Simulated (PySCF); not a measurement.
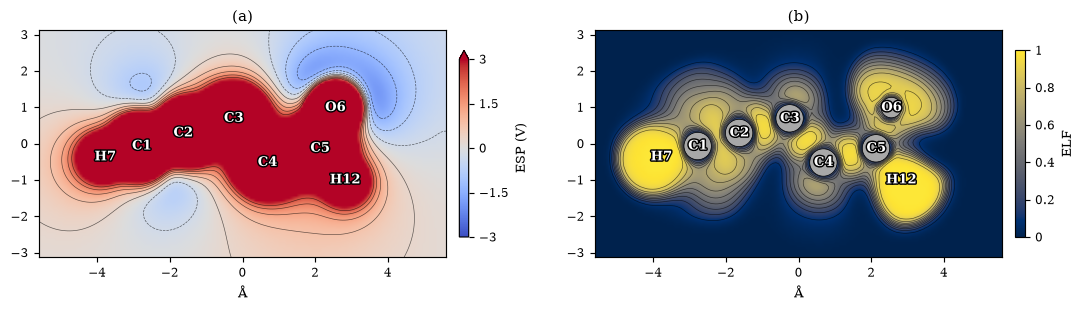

Figure. C5H6O (SMILES C#CCCC=O). (a) molecular electrostatic potential; (b) electron localisation function on the plane of atoms C2, C3 and C4. Grey discs cover the atomic cores in the ELF map.

Geometry: GFN2-xTB.

Theory: PBE0/pcSseg-1, SCF density, gas phase, non-relativistic in PySCF.

```yaml
atoms:
  - { symbol: C, position_ang: [2.8174, 0.1080, 0.2454] }
  - { symbol: C, position_ang: [1.6903, 0.2622, -0.1249] }
  - { symbol: C, position_ang: [0.3164, 0.4276, -0.5491] }
  - { symbol: C, position_ang: [-0.6397, -0.3616, 0.3491] }
  - { symbol: C, position_ang: [-2.0712, -0.2073, -0.0701] }
  - { symbol: O, position_ang: [-2.4623, 0.4474, -0.9938] }
  - { symbol: H, position_ang: [3.8105, -0.0162, 0.5590] }
  - { symbol: H, position_ang: [0.0515, 1.4880, -0.5205] }
  - { symbol: H, position_ang: [0.2109, 0.0858, -1.5824] }
  - { symbol: H, position_ang: [-0.5521, -0.0337, 1.3891] }
  - { symbol: H, position_ang: [-0.3932, -1.4273, 0.3329] }
  - { symbol: H, position_ang: [-2.7773, -0.7734, 0.5717] }
```

**What do the fields say about this system?**

The plane passes through C, O and H nuclei. C–C (1.20 Å): the ELF peaks at about 0.85 between the atoms; a multiple bond. C–O (1.20 Å): the ELF peaks at about 0.85 between the atoms: a multiple bond. C–H (1.05 Å): the ELF climbs to about 1 towards the hydrogen, as it does in any bond to H (an ordinary covalent bond to hydrogen). The ELF also peaks beside O6, away from the bonds: lone-pair regions. Outside the dense part of the molecule the potential is most negative (−1.9 V) near O6.

Timing: the PBE0/pcSseg-1 NMR shielding run behind this (12 atoms in its input) took 14 s on one thread of AMD EPYC 7B13, with a peak memory of 0.62 GiB. The host was shared, so the time is rough.
